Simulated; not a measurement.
**Mn3B2: one candidate structure**

Where does Mn3B2 go from the start given, A-type sesquioxide type (P-3m1, No. 164)?

Program: an electronic-structure code. Level of theory: DFT PBE, scalar-relativistic, plane waves, PAW. These are calculated values, not measurements.

## Step 1: The system as given

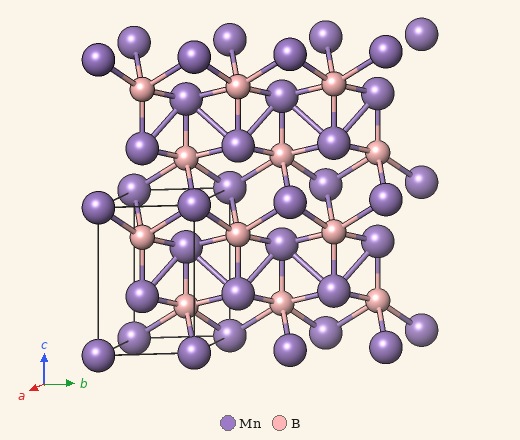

Start, viewed slightly off an axis; manganese light purple, boron pink. 1×3×2 cells are drawn. Atoms on the faces are drawn again on the opposite ones.

Coordinates:

```cif
data_structure
_symmetry_space_group_name_H-M 'P-3m1'
_symmetry_Int_Tables_number 164
_cell_length_a 3.3547
_cell_length_b 3.3547
_cell_length_c 5.2194
_cell_angle_alpha 90.000
_cell_angle_beta 90.000
_cell_angle_gamma 120.000
_cell_volume 50.87
loop_
_atom_site_label
_atom_site_type_symbol
_atom_site_symmetry_multiplicity
_atom_site_Wyckoff_symbol
_atom_site_fract_x
_atom_site_fract_y
_atom_site_fract_z
_atom_site_occupancy
Mn1 Mn 1 a 0.00000 0.00000 0.00000 1
Mn2 Mn 2 d 0.33333 0.66667 0.64500 1
B1 B 2 d 0.33333 0.66667 0.24500 1
```

## Step 2: Probe: one point at the start

Contents of input.yaml:

```yaml
crystal:
  lattice:
    - [3.3547032756, 0.0, 0.0]
    - [-1.6773516378, 2.9052582588, 0.0]
    - [0.0, 0.0, 5.2193733703]
  atoms:
    - { symbol: Mn, position: [0.0, 0.0, 0.0], spin: 4.0 }
    - { symbol: Mn, position: [0.3333333333, 0.6666666667, 0.645], spin: 4.0 }
    - { symbol: Mn, position: [0.6666666667, 0.3333333333, 0.355], spin: 4.0 }
    - { symbol: B, position: [0.3333333333, 0.6666666667, 0.245] }
    - { symbol: B, position: [0.6666666667, 0.3333333333, 0.755] }
basis:
  ecutwfc: 420
kpoints:
  mp_grid: { grid: [6, 6, 4] }
hamiltonian:
  xc: pbe
scf:
  occupations: { method: gaussian, width: 0.1 }
  lower_state_search: "off"
output:
  forces: true
  stress: true
  eigenvalues: true
  populations: true
magnetization:
  spin_polarized: true
```

The run is started by

```console
dft run input.yaml --threads 1 --pin off --max-ram 2560MiB --backend cpu --events-out ev --progress --plain --runs-dir out
```

Log, cut to the lines that bear on the results:

```text
Warning: RAYON_NUM_THREADS=1 ignored (pool sized by the plan → 1); use --threads N
[...]
Pseudopotentials: kind: paw
Pseudopotential: Mn, paw, valence charge 15, recommended cutoff 420 eV (normal), Mn.paw
Pseudopotential: B, paw, valence charge 3, recommended cutoff 420 eV (normal), B.paw
Functional definition: PBE
[...]
Crystal: 5 atoms, lattice volume = 50.869 Å³
Basis set: ecut = 420 eV, 977 PW (Γ), exchange–correlation on 48×48×72 points (8 copies of the dense FFT grid, shifted against one another)
Bands: 38, of which v1, the nominal top of the filled ones, is band 26 counted from 1 (25 counted from 0)
Symmetry: 12 space group operations
Space group: P-3m1 (ITA 164), of the structure as read, at distance tolerance 3.7e-5 Å
Magnetic group: BNS 164.85 (UNI 1315), of the structure as read, at distance tolerance 3.7e-5 Å
k-points: 24 of 144
[...]
Starting moments: Σ|m| = 12 μB on 3 of 5 sites
[...]
SCF iter   1: F=—  HF=-12008.899787 eV  |F-HF|=—  |Δ(HF+E_count)|=         —  Δρ=1.51e-1 (↑1.51e-1 ↓9.11e-2)  dr2=1.15e1  dr2_m=5.25e0  M=7.375 μB ∫|m|=8.333 μB  β_m=0.30  ethr=3.10e-3  ⟨swp⟩=5.1  Hψ=5895  notcnv=0
[...]
spin=Collinear: Kerker preconditioning applied to the charge; magnetization (m = ρ↑ − ρ↓) channel mixes plain (no charge-response kernel on spin).
[...]
SCF converged after 13 iterations
Magnetization: 5.5200 μB (28.2600 up, 22.7400 down)
Absolute magnetization: 6.2811 μB (∫|ρ↑−ρ↓|, with the PAW one-centre terms)
Spin contamination: 0.1400 ħ² per cell (⟨S²⟩ above its minimum at these occupations)
Per-site moments (μB) at R_I (Å): [(2.5418535561213558, 0.9573677333946627), (1.4240385014268404, 0.8333083172349233), (1.4240385014268404, 0.8333083172349233), (-0.13585506661219632, 0.8333083172349233), (-0.13585506661219615, 0.8333083172349233)]
Free energy (F): -12008.565893 eV
[...]
E sigma→0 (E₀):  -12008.558156 eV
Entropy (-TS):   -0.015474 eV (-3.095 meV/atom)
Fermi energy:    15.102900 eV
[...]
--- Forces (eV/Å), atoms counted from 1 ---
  atom   1  Mn     0.00000000     0.00000000     0.00000000
  atom   2  Mn     0.00000000     0.00000000     0.75016934
  atom   3  Mn     0.00000000    -0.00000000    -0.75016934
  atom   4  B      0.00000000     0.00000000    -1.06753481
  atom   5  B      0.00000000    -0.00000000     1.06753481
[...]
--- Stress (GPa, compression-positive) ---
       -5.575310       0.000000       0.000000
        0.000000      -5.575310      -0.000000
        0.000000      -0.000000       4.669188
  P = ⅓ Tr σ = -2.1605 GPa (-21.605 kbar)
--- Band table (eV; the first three rows and the last of 48) ---
[...]
--- Löwdin populations: 5 sites ---
  site symbol       q [e]    m [muB]
     0     Mn     14.1894     2.7936
     1     Mn     14.3760     1.6639
     2     Mn     14.3760     1.6639
     3      B      3.8917    -0.2980
     4      B      3.8917    -0.2980
  spilling = 0.005394 (of n_electrons = 51.000000)
```

Wall time 5.6 s (1 thread of Intel Xeon Platinum 8488C (Sapphire Rapids), shared host); peak memory 0.4 GiB.

Site by site:

```csv
atom,moment in the atom's sphere (μB),Löwdin electrons
Mn1,2.54,14.19
Mn2,1.42,14.38
Mn3,1.42,14.38
B4,-0.14,3.89
B5,-0.14,3.89
```

The Löwdin counts miss 0.28 of the 51 electrons, which the atomic orbitals do not span, so they are no charges.

The probe gives pressure -2.2 GPa, largest force 1.07 eV/Å, gap on this mesh none (metal). With stress or forces this large, a rough relaxation on a coarse mesh goes ahead of the careful one.

## Step 3: A loose first relaxation

Contents of input.yaml:

```yaml
crystal:
  lattice:
    - [3.3547032756, 0.0, 0.0]
    - [-1.6773516378, 2.9052582588, 0.0]
    - [0.0, 0.0, 5.2193733703]
  atoms:
    - { symbol: Mn, position: [0.0, 0.0, 0.0], spin: 2.8 }
    - { symbol: Mn, position: [0.3333333333, 0.6666666667, 0.645], spin: 1.57 }
    - { symbol: Mn, position: [0.6666666667, 0.3333333333, 0.355], spin: 1.57 }
    - { symbol: B, position: [0.3333333333, 0.6666666667, 0.245], spin: -0.15 }
    - { symbol: B, position: [0.6666666667, 0.3333333333, 0.755], spin: -0.15 }
basis:
  ecutwfc: 420
kpoints:
  mp_grid: { grid: [6, 6, 4] }
hamiltonian:
  xc: pbe
scf:
  occupations: { method: gaussian, width: 0.1 }
  lower_state_search: "off"
output:
  forces: true
  stress: true
  eigenvalues: true
  populations: true
magnetization:
  spin_polarized: true
relax:
  adjacent_minimum: "off"
  f_tol: 0.04
  max_steps: 70
  cell: { stress_tol: 0.4 }
```

The run is started by

```console
dft run input.yaml --threads 1 --pin off --max-ram 2560MiB --backend cpu --events-out ev --progress --plain --runs-dir out
```

Log:

```text
Warning: RAYON_NUM_THREADS=1 ignored (pool sized by the plan → 1); use --threads N
Engine: dft, x86_64-unknown-linux-gnu
[... 4 set-up lines as earlier in the session ...]
  parameter kappa = 0.804
  parameter beta = 0.06672455060314922
  exchange = pbe_x(kappa = kappa, mu = beta*pi^2/3)
  correlation = pbe_c(beta = beta)
Crystal: 5 atoms, lattice volume = 50.869 Å³
Basis set: ecut = 420 eV, 977 PW (Γ), exchange–correlation on 48×48×72 points (8 copies of the dense FFT grid, shifted against one another)
Bands: 35, of which v1, the nominal top of the filled ones, is band 26 counted from 1 (25 counted from 0)
[... 2 set-up lines as earlier in the session ...]
Magnetic group: BNS 164.85 (UNI 1315), of the structure as read, at distance tolerance 3.7e-5 Å
k-points: 24 of 144
Non-local potential: Mn, projectors of the file, l = 0: 3, l = 1: 2, l = 2: 3, l = 3: 1
Non-local potential: B, projectors of the file, l = 0: 2, l = 1: 2, l = 2: 1
PAW form: soft (Blöchl's): semilocal exchange-correlation on the pseudo side does not see the compensation charge
PAW one-centre angular grid: Mn, 590 points (default); XC on 64 Gauss nodes
PAW one-centre angular grid: B, 110 points (default); XC on 64 Gauss nodes
Initial density: superposition of atomic densities (chi_scale 0.1, normalization cell)
Starting moments: Σ|m| = 6.24 μB on 5 of 5 sites
Initial wavefunctions: pseudopotential atomic-orbital guess
Functional: x = pbe(κ = 0.804, μ = 0.2195149727645171), c = pbe(β = 0.06672455060314922)
SCF iter   1: F=—  HF=-12010.413814 eV  |F-HF|=—  |Δ(HF+E_count)|=         —  Δρ=1.02e-1 (↑1.02e-1 ↓6.33e-2)  dr2=1.64e1  dr2_m=4.61e-1  M=4.709 μB ∫|m|=5.190 μB  β_m=0.30  ethr=3.10e-3  ⟨swp⟩=5.1  Hψ=5580  notcnv=0  defer=3
preconditioner: auto → Kerker (q_TF=auto, 2.729 Å⁻¹)  [metal: Δε(μ)=0.003 eV  Ē_g=6.216 eV  σ=0.100 eV  W_gap=0.02  n_scr=22 (ndim 8)  ℏωp=27.1 eV  f_vac=0.000  D(μ)=5.65/eV (n_scr^D=84)]
spin=Collinear: Kerker preconditioning applied to the charge; magnetization (m = ρ↑ − ρ↓) channel mixes plain (no charge-response kernel on spin).
SCF iter   2: F=—  HF=-12009.112222 eV  |F-HF|=—  |Δ(HF+E_count)|=    1.30e0  Δρ=7.47e-2 (↑7.47e-2 ↓5.46e-2)  dr2=7.74e0  dr2_m=1.57e-1  M=4.967 μB ∫|m|=5.469 μB  β_m=0.30  ethr=3.10e-3  ⟨swp⟩=3.0  Hψ=3719  notcnv=0  defer=139
SCF iter   3: F=—  HF=-12008.854418 eV  |F-HF|=—  |Δ(HF+E_count)|=   2.58e-1  Δρ=4.59e-2 (↑4.59e-2 ↓4.13e-2)  dr2=6.02e0  dr2_m=6.09e-2  M=5.120 μB ∫|m|=5.683 μB  β_m=1.00  ethr=3.10e-3  ⟨swp⟩=3.4  Hψ=3002  notcnv=0  defer=134
SCF iter   4: F=—  HF=-12008.612266 eV  |F-HF|=—  |Δ(HF+E_count)|=   2.42e-1  Δρ=2.01e-2 (↑2.01e-2 ↓1.45e-2)  dr2=4.41e-1  dr2_m=6.29e-2  M=5.271 μB ∫|m|=5.937 μB  β_m=1.00  ethr=3.10e-3  ⟨swp⟩=2.3  Hψ=2285  notcnv=0  defer=125
SCF iter   5: F=—  HF=-12008.506143 eV  |F-HF|=—  |Δ(HF+E_count)|=   1.06e-1  Δρ=6.10e-3 (↑6.10e-3 ↓4.28e-3)  dr2=3.10e-2  dr2_m=5.27e-3  M=5.320 μB ∫|m|=6.013 μB  β_m=0.30  ethr=8.65e-4  ⟨swp⟩=3.0  Hψ=3003  notcnv=0  defer=123
SCF iter   6: F=—  HF=-12008.529325 eV  |F-HF|=—  |Δ(HF+E_count)|=   2.32e-2  Δρ=4.79e-3 (↑3.75e-3 ↓4.79e-3)  dr2=2.33e-2  dr2_m=4.41e-3  M=5.344 μB ∫|m|=6.044 μB  β_m=0.30  ethr=6.08e-5  ⟨swp⟩=2.0  Hψ=1976  notcnv=0  defer=123
Mixer restart at iter 6: flushing history
spin-set hold released at iteration 6 (site moments contracting): the magnetisation degrees of freedom join the quasi-Newton model from the next iteration; the mixer history was flushed
SCF iter   7: F=—  HF=-12008.544922 eV  |F-HF|=—  |Δ(HF+E_count)|=   1.56e-2  Δρ=5.15e-3 (↑5.15e-3 ↓2.66e-3)  dr2=1.18e-2  dr2_m=5.01e-3  M=5.376 μB ∫|m|=6.082 μB  β_m=0.57  ethr=4.57e-5  ⟨swp⟩=2.0  Hψ=1917  notcnv=0  defer=123
SCF iter   8: F=—  HF=-12008.562048 eV  |F-HF|=—  |Δ(HF+E_count)|=   1.71e-2  Δρ=6.04e-3 (↑4.50e-3 ↓6.04e-3)  dr2=5.98e-2  dr2_m=2.65e-3  M=5.399 μB ∫|m|=6.117 μB  β_m=0.64  ethr=2.31e-5  ⟨swp⟩=2.0  Hψ=2818  notcnv=0  defer=123
SCF iter   9: F=—  HF=-12008.565297 eV  |F-HF|=—  |Δ(HF+E_count)|=   3.25e-3  Δρ=2.30e-3 (↑2.30e-3 ↓1.96e-3)  dr2=2.41e-3  dr2_m=1.63e-3  M=5.469 μB ∫|m|=6.207 μB  β_m=0.82  ethr=2.31e-5  ⟨swp⟩=2.1  Hψ=2522  notcnv=0  defer=123
SCF iter  10: F=—  HF=-12008.565847 eV  |F-HF|=—  |Δ(HF+E_count)|=   5.50e-4  Δρ=1.05e-3 (↑1.05e-3 ↓3.55e-4)  dr2=2.83e-4  dr2_m=1.98e-4  M=5.505 μB ∫|m|=6.258 μB  β_m=0.91  ethr=4.72e-6  ⟨swp⟩=1.8  Hψ=1987  notcnv=0  defer=124
SCF iter  11: F=—  HF=-12008.566015 eV  |F-HF|=—  |Δ(HF+E_count)|=   1.68e-4  Δρ=7.50e-4 (↑7.50e-4 ↓5.47e-4)  dr2=6.13e-4  dr2_m=2.23e-5  M=5.514 μB ∫|m|=6.273 μB  β_m=0.72  ethr=5.55e-7  ⟨swp⟩=2.1  Hψ=2685  notcnv=0  defer=124
SCF iter  12: F=—  HF=-12008.565897 eV  |F-HF|=—  |Δ(HF+E_count)|=   1.18e-4  Δρ=2.28e-4 (↑2.28e-4 ↓1.45e-4)  dr2=3.33e-5  dr2_m=6.67e-6  M=5.519 μB ∫|m|=6.279 μB  β_m=0.78  ethr=5.55e-7  ⟨swp⟩=2.1  Hψ=2622  notcnv=0  defer=124
SCF iter  13: F=—  HF=-12008.565893 eV  |F-HF|=—  |Δ(HF+E_count)|=   4.15e-6  Δρ=7.81e-5 (↑7.81e-5 ↓4.87e-5)  dr2=4.61e-6  dr2_m=8.05e-7  M=5.520 μB ∫|m|=6.281 μB  β_m=0.89  ethr=6.53e-8  ⟨swp⟩=2.1  Hψ=2273  notcnv=0  defer=124
SCF iter  14: F=—  HF=-12008.565893 eV  |F-HF|=—  |Δ(HF+E_count)|=   1.47e-7  Δρ=3.63e-5 (↑3.63e-5 ↓2.39e-5)  dr2=1.11e-6  dr2_m=1.53e-7  M=5.520 μB ∫|m|=6.281 μB  β_m=0.94  ethr=9.05e-9  ⟨swp⟩=1.2  Hψ=1569  notcnv=0  defer=124
SCF iter  15: F=-12008.565893 eV  HF=-12008.565893 eV  |F-HF|=5.72e-8  |Δ(HF+E_count)|=   1.16e-7  Δρ=8.70e-6 (↑8.70e-6 ↓4.21e-6)  dr2=7.40e-8  dr2_m=7.19e-9  M=5.520 μB ∫|m|=6.281 μB  ethr=1.96e-10  ⟨swp⟩=9.0  Hψ=7499  notcnv=0
SCF 1 converged in 15 iterations: F = -12008.565893 eV  dr2 = 7.40e-8
relax step   1: F+E_penalty+E_count = -12008.56589275 eV  Δ(F+E_penalty+E_count) = +0.000e0 eV  max|allowed force component| = 1.067e0 eV/Å  Δτ_max = 0.0000 Å  P = -2.160 GPa  Ω = 50.869 Å³  (15 SCF iters, dr2 threshold 1.00e-7 eV, accepted)
[... from here on, the SCF cycles and remarks between the steps are left out ...]
relax step   2: F+E_penalty+E_count = -12008.66640664 eV  Δ(F+E_penalty+E_count) = -1.005e-1 eV  max|allowed force component| = 7.374e-1 eV/Å  Δτ_max = 0.0402 Å  P = -0.639 GPa  Ω = 50.013 Å³  energy of the carried Pulay correction = +6.998e-4 eV  (10 SCF iters, dr2 threshold 5.00e-7 eV, accepted)
relax step   3: F+E_penalty+E_count = -12008.76717442 eV  Δ(F+E_penalty+E_count) = -1.008e-1 eV  max|allowed force component| = 1.287e-1 eV/Å  Δτ_max = 0.0737 Å  P = +0.667 GPa  Ω = 49.089 Å³  energy of the carried Pulay correction = +1.469e-3 eV  (11 SCF iters, dr2 threshold 5.00e-7 eV, accepted)
relax step   4: F+E_penalty+E_count = -12008.77897736 eV  Δ(F+E_penalty+E_count) = -1.180e-2 eV  max|allowed force component| = 1.394e-1 eV/Å  Δτ_max = 0.0096 Å  P = +0.444 GPa  Ω = 49.137 Å³  energy of the carried Pulay correction = +1.428e-3 eV  (9 SCF iters, dr2 threshold 5.00e-7 eV, accepted)
relax step   5: F+E_penalty+E_count = -12008.78298619 eV  Δ(F+E_penalty+E_count) = -4.009e-3 eV  max|allowed force component| = 2.619e-2 eV/Å  Δτ_max = 0.0146 Å  P = -0.216 GPa  Ω = 49.150 Å³  energy of the carried Pulay correction = +1.417e-3 eV  (8 SCF iters, dr2 threshold 5.00e-7 eV, accepted)
relax step   6: F+E_penalty+E_count = -12008.78340001 eV  Δ(F+E_penalty+E_count) = -4.138e-4 eV  max|allowed force component| = 1.884e-2 eV/Å  Δτ_max = 0.0055 Å  P = +0.006 GPa  Ω = 49.082 Å³  energy of the carried Pulay correction = +1.474e-3 eV  (8 SCF iters, dr2 threshold 5.00e-7 eV, accepted)
relax step   7: F+E_penalty+E_count = -12008.78250776 eV  Δ(F+E_penalty+E_count) = +8.922e-4 eV  max|allowed force component| = 1.823e-2 eV/Å  Δτ_max = 0.0000 Å  P = +0.003 GPa  Ω = 49.082 Å³  stress off target by 3.32e-1 GPa  SCF on the basis re-selected at this cell (its energy is not comparable with the rows above)  (7 SCF iters)
basis re-selected at this cell: Δ(F+E_penalty+E_count) = +8.922e-4 eV, ΔP = -0.004 GPa vs the last step (what re-selecting the basis moved, of the pressure what is left beyond the Pulay correction that the steps carried, after the strain that the cell walked since its last selection, with what the two solves' SCF thresholds leave and, on support functions, any second-order correction that the steps lacked; it is no measure of the basis error at this ecutwfc). The dense FFT grid was sized anew with the basis: this SCF ran on 24×24×40 points, the steps before it on 24×24×36, so part of this shift can come from that change (see relax.cell in the input reference). This SCF's stress stands 3.32e-1 GPa from its target on what of the cell is left free (relax.cell.stress_tol is 4.00e-1 GPa) and its largest allowed force component is 1.82e-2 eV/Å (relax.f_tol is 4.00e-2 eV/Å): within both
SCF converged after 7 iterations
Magnetization: 5.2180 μB (28.1090 up, 22.8910 down)
Absolute magnetization: 5.9672 μB (∫|ρ↑−ρ↓|, with the PAW one-centre terms)
Spin contamination: 0.1294 ħ² per cell (⟨S²⟩ above its minimum at these occupations)
Per-site moments (μB) at R_I (Å): [(2.21373328662067, 0.9143976407440574), (1.438028348279258, 0.8265123769066465), (1.4380283482792582, 0.8265123769066465), (-0.12895557376059522, 0.8265123769066465), (-0.12895557376059535, 0.8265123769066465)]
Free energy (F): -12008.782508 eV
Harris-Foulkes:  -12008.782508 eV  (|F-HF|=2.67e-10)
Internal energy: -12008.766296 eV  (E = F + TS)
E sigma→0 (E₀):  -12008.774402 eV
Entropy (-TS):   -0.016211 eV (-3.242 meV/atom)
Fermi energy:    15.834406 eV
--- Per-component energies (eV) ---
  E_band       = -608.600060
  E_kinetic    = 1018.800358
  E_local      = -5718.816728  (includes V_loc(G=0)·N_el)
  E_nonlocal   = 741.637499
  E_hartree    = 2381.131143
  E_xc         = -409.415673
  E_vxc        = -518.425199  (∫ρ·V_xc dr)
  E_paw        = -4052.869721  (= ΣΔE_a)
  E_vpaw       = -894.059562  (= ΣTr[D̂ρ^β])
  E_aug_tail   = -0.000037  (compensation charges beyond the density's cutoff)
  E_ewald      = -5969.233137
  E_smearing   = -0.016211  (= −TS)
  E_closure    = -0.000000  (closes the sum)
  Σ components = -12008.782508   (vs F -12008.782508, Δ=0.00e0)
--- Forces (eV/Å), atoms counted from 1 ---
  atom   1  Mn    -0.00000000     0.00000000     0.00000000
  atom   2  Mn     0.00000000    -0.00000000     0.01788261
  atom   3  Mn     0.00000000     0.00000000    -0.01788261
  atom   4  B      0.00000000    -0.00000000     0.01822912
  atom   5  B      0.00000000     0.00000000    -0.01822912
  max |Σ_I F_I| component: 3.70e-17 eV/Å
--- Stress (GPa, compression-positive) ---
       -0.161937      -0.000000      -0.000000
        0.000000      -0.161937       0.000000
        0.000000       0.000000       0.331513
  P = ⅓ Tr σ = 0.0025 GPa (0.025 kbar)
--- Band table (eV; the first three rows and the last of 48) ---
  k-point 0 ↑: bands = ["-64.4225", "-63.9614", "-63.8743", "-33.1724", "-33.1516", "-33.1516", "-32.7696", "-32.7696", "-32.7498", "-32.6246", "-32.6246", "-32.5054", "5.1025", "8.3093", "9.9149", "12.0636", "12.0636", "12.3617", "12.3617", "13.0129", "13.0129", "13.5401", "14.7014", "15.1393", "15.1393", "15.3917", "15.3917", "15.7028", "16.0118", "16.0118", "21.2349", "21.8179", "21.8179", "22.4978", "22.4978"]
[... 3 lines left out ...]
--- Relaxed structure (6 steps of the walk, 6 accepted, 1 SCFs on fresh bases) ---
  F+E_penalty+E_count = -12008.78250776 eV   max|allowed force component| = 1.823e-2 eV/Å   (the final SCF, on the basis selected at the relaxed cell)
  cell:  # Å, volume = 49.0825 Å³
    - [3.2381188388473654, -1.859962755170451e-33, 1.743715082972298e-34]
    - [-1.6190594194236827, 2.8042931749147875, 8.369382975221547e-33]
    - [2.7129374260001863e-34, 1.5192449585601044e-32, 5.405178783832079]
  atoms:
    - { symbol: Mn, position: [-1.236585134505366e-34, -1.7677647656455804e-35, 0.0] }
    - { symbol: Mn, position: [0.3333333333333333, 0.6666666666666666, 0.6462853634153811] }
    - { symbol: Mn, position: [0.6666666666666666, 0.3333333333333333, 0.35371463658461866] }
    - { symbol: B, position: [0.3333333333333333, 0.6666666666666666, 0.22036253394447058] }
    - { symbol: B, position: [0.6666666666666666, 0.3333333333333333, 0.7796374660555292] }
--- Löwdin populations: 5 sites ---
  site symbol       q [e]    m [muB]
     0     Mn     14.2281     2.4609
     1     Mn     14.3927     1.6753
     2     Mn     14.3927     1.6753
     3      B      3.8540    -0.2871
     4      B      3.8540    -0.2871
  spilling = 0.005459 (of n_electrons = 51.000000)
```

Wall time 35 s (1 thread of Intel Xeon Platinum 8488C (Sapphire Rapids), shared host); peak memory 0.43 GiB.

Relaxation path:

| step | energy from step 1 (eV/cell) | largest force component (eV/Å) | pressure (GPa) | volume (Å³) |
| --- | --- | --- | --- | --- |
| 1 | 0.0000 | 1.0674 | -2.16 | 50.87 |
| 2 | -0.1005 | 0.7374 | -0.64 | 50.01 |
| 3 | -0.2013 | 0.1287 | 0.67 | 49.09 |
| 4 | -0.2131 | 0.1394 | 0.44 | 49.14 |
| 5 | -0.2171 | 0.0262 | -0.22 | 49.15 |
| 6 | -0.2175 | 0.0188 | 0.01 | 49.08 |
| 7 | -0.2166 | 0.0182 | 0.00 | 49.08 |

Step 1 is the start. Step 7 repeats the geometry before it on a plane-wave basis chosen anew for that cell, so its energy need not be comparable with the rows above.

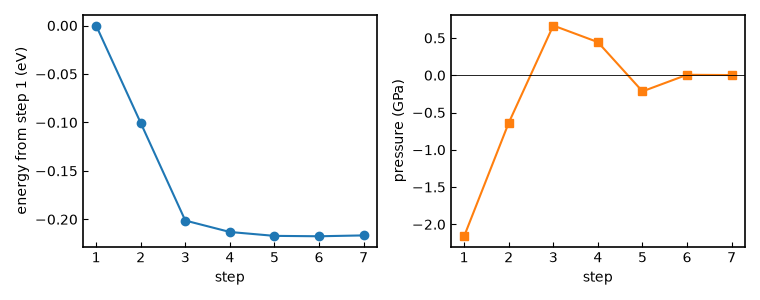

Energy and pressure along the relaxation.

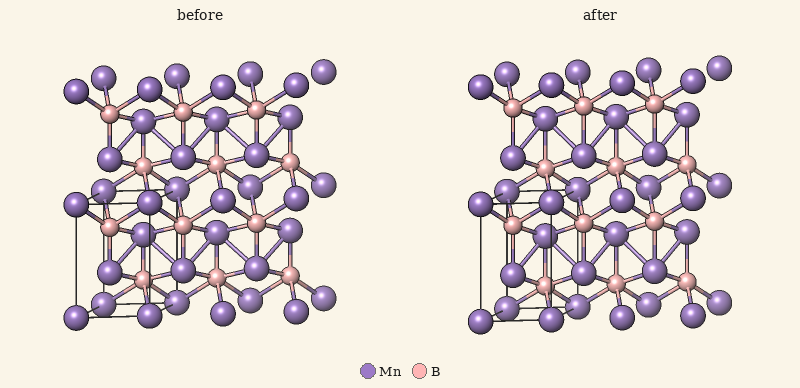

Before and after, at one scale.

|  | before | after | change |
| --- | --- | --- | --- |
| a (Å) | 3.355 | 3.238 | -3.5 % |
| b (Å) | 3.355 | 3.238 | -3.5 % |
| c (Å) | 5.219 | 5.405 | +3.6 % |
| volume (Å³/atom) | 10.17 | 9.82 | -3.5 % |
| shortest distance (Å) | 2.020 | 2.004 | -0.8 % |
| space group (0.01 Å) | P-3m1 | P-3m1 | same |

The run keeps the 12 symmetry operations of the start, so it could not have lowered the symmetry.

By site:

| atom | moment in the atom's sphere (μB) | Löwdin electrons |
| --- | --- | --- |
| Mn1 | 2.21 | 14.23 |
| Mn2 | 1.44 | 14.39 |
| Mn3 | 1.44 | 14.39 |
| B4 | -0.13 | 3.85 |
| B5 | -0.13 | 3.85 |

The Löwdin counts miss 0.28 of the 51 electrons, which the atomic orbitals do not span, so they are no charges.

[end of part 1 of 2]
